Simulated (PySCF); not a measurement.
C₃H₈OSi

```yaml
atoms:
  - { symbol: Si, position_ang: [1.2765, 1.7170, 0.4705] }
  - { symbol: O, position_ang: [0.5423, 0.2988, 0.7448] }
  - { symbol: C, position_ang: [-0.2335, -0.5011, -0.0656] }
  - { symbol: C, position_ang: [-1.5449, -0.9925, 0.4607] }
  - { symbol: C, position_ang: [-1.5097, 0.0131, -0.6557] }
  - { symbol: H, position_ang: [1.9029, 1.9016, 1.7688] }
  - { symbol: H, position_ang: [0.3166, 2.7742, 0.1381] }
  - { symbol: H, position_ang: [2.2345, 1.6224, -0.6347] }
  - { symbol: H, position_ang: [0.3659, -1.1758, -0.6706] }
  - { symbol: H, position_ang: [-1.8434, -0.6429, 1.4365] }
  - { symbol: H, position_ang: [-1.8436, -2.0059, 0.2430] }
  - { symbol: H, position_ang: [-1.7788, -0.3041, -1.6514] }
  - { symbol: H, position_ang: [-1.7904, 1.0276, -0.4213] }
```

Geometry: GFN2-xTB, dihedral held.

Theory: PySCF, PBE0/pcSseg-1, SCF density, gas phase, non-relativistic.

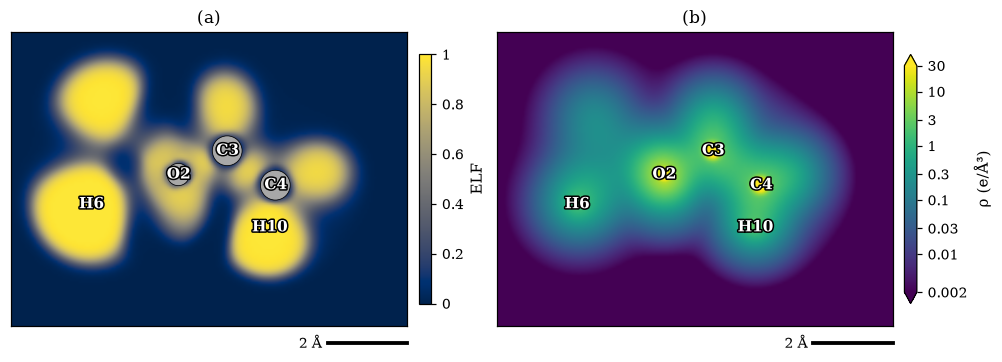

Figure 1. (a) ELF; (b) electron density on the plane of atoms C3, C4 and H10. Grey discs cover the atomic cores in the ELF map.

**Read the bonding off the picture.**

- Atoms in the plane: O, C and H.
- C–O (1.38 Å): ρ is about 2.2 e/Å³ halfway, with its minimum of 1.8 e/Å³ about 0.5 Å from C; the ELF peaks at about 0.90 between the atoms, as expected for a polar covalent bond.
- C–C (1.50 Å): ρ at the midpoint is about 1.7 e/Å³; the ELF peaks at about 0.90 between the atoms, as expected for localised, covalent bonding.
- C–H (1.08 Å): ρ is about 2 e/Å³ halfway; the ELF climbs to about 1 towards the hydrogen, as it does in any bond to H: a covalent bond by its length.
- The ELF also peaks beside O2, away from the bonds: lone-pair regions.

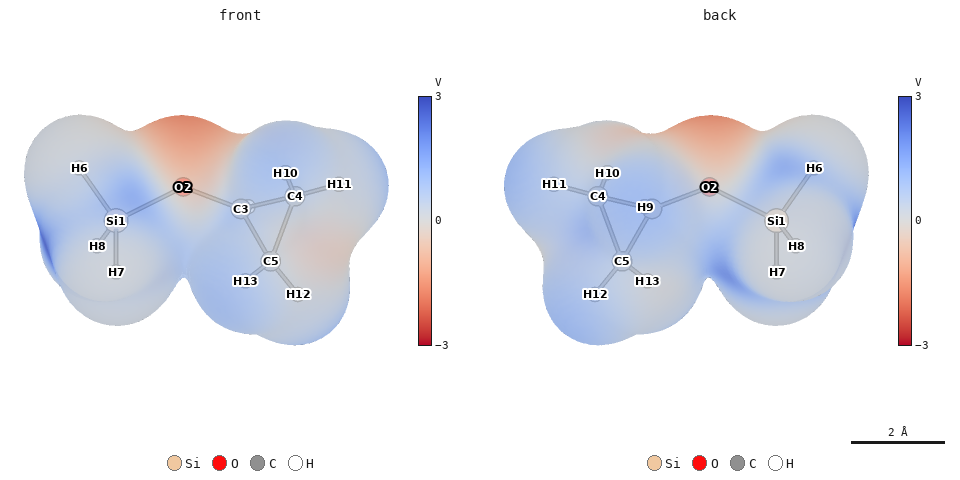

Figure 2. The molecular electrostatic potential painted on the density surface at 0.004 e/bohr³, seen from the front and from behind; the colour scale runs from red (negative) to blue (positive).

**Describe the electrostatic potential map.**

The most negative region (about −1.6 V) lies over O2, the most positive (about +2.4 V) over Si1. O2 is a likely acceptor of a hydrogen bond.

**How polar is the molecule by this calculation?**

Its dipole moment is 1.05 D.

Cost: the PBE0/pcSseg-1 NMR shielding run behind this (13 atoms in its input) took 15 s of wall time on one thread of Arm Neoverse V1, with a peak memory of 0.62 GiB. The host was shared with other jobs.
